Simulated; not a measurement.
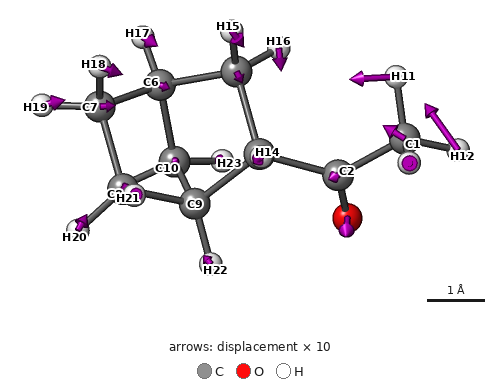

This is a relaxation of C$_{9}$H$_{14}$O. The starting structure is drawn; purple arrows show the displacements, 10 times their true length. The two geometries are superimposed by the best rigid fit.

A ball-and-stick model, seen face on.

The start comes from PBE-D4/def2-SVP.

Method: RKS PBE0-D4/def2-TZVP.

Input
```yaml
crystal:
  periodic: [false, false, false]
  atoms:
    - {symbol: C, position_ang: [-2.354028, 0.047153, 2.183244]}
    - {symbol: C, position_ang: [-1.761601, 0.610664, 0.902149]}
    - {symbol: O, position_ang: [-2.427825, 1.277534, 0.124450]}
    - {symbol: C, position_ang: [-0.293708, 0.278187, 0.644870]}
    - {symbol: C, position_ang: [-0.130190, -1.212814, 0.156904]}
    - {symbol: C, position_ang: [0.631319, -1.053871, -1.176315]}
    - {symbol: C, position_ang: [2.072656, -0.582717, -0.868041]}
    - {symbol: C, position_ang: [1.873151, 0.904018, -0.428535]}
    - {symbol: C, position_ang: [0.341554, 1.089375, -0.508481]}
    - {symbol: C, position_ang: [-0.010182, 0.230091, -1.741574]}
    - {symbol: H, position_ang: [-2.115192, -1.030852, 2.296488]}
    - {symbol: H, position_ang: [-3.448647, 0.200052, 2.196410]}
    - {symbol: H, position_ang: [-1.901598, 0.564081, 3.056636]}
    - {symbol: H, position_ang: [0.258559, 0.428978, 1.597876]}
    - {symbol: H, position_ang: [0.413115, -1.842199, 0.889925]}
    - {symbol: H, position_ang: [-1.118647, -1.688270, -0.017654]}
    - {symbol: H, position_ang: [0.579874, -1.954524, -1.819426]}
    - {symbol: H, position_ang: [2.552297, -1.205252, -0.085050]}
    - {symbol: H, position_ang: [2.710237, -0.654761, -1.772414]}
    - {symbol: H, position_ang: [2.383225, 1.600581, -1.124556]}
    - {symbol: H, position_ang: [2.269043, 1.112401, 0.586486]}
    - {symbol: H, position_ang: [-0.002254, 2.140105, -0.536757]}
    - {symbol: H, position_ang: [-1.101785, 0.152308, -1.910921]}
    - {symbol: H, position_ang: [0.475428, 0.589430, -2.672312]}
basis:
  gaussian: {orbitals: def2-TZVP}
hamiltonian: {xc: pbe0, dispersion: d4}
relax: {f_tol: 0.005, max_steps: 150}
```

**What happened in the run?**

Over 12 accepted moves (13 points after the start) the energy falls by 0.105 eV. The largest force component goes from 0.89 to 0.003 eV/Å. The line search rejected the trial step at point 7 of the run, counted from 0. The forces were under the threshold at step 10 (counted from 0), but the run went on from there. H12 moves most after the best rigid fit: 0.11 Å. Largest moves by element: H 0.11 Å, O 0.07 Å, C 0.05 Å. Among the contacts that change: C2–C4 1.527 → 1.510 Å, C10–H23 1.107 → 1.091 Å, C4–H14 1.112 → 1.096 Å, C2–O3 1.222 → 1.207 Å. The run took about 40 s of wall time on a shared GPU.

Hardware: one NVIDIA H100 GPU, with 4 threads (processor not recorded). The GPU was shared, and the program was a development build.
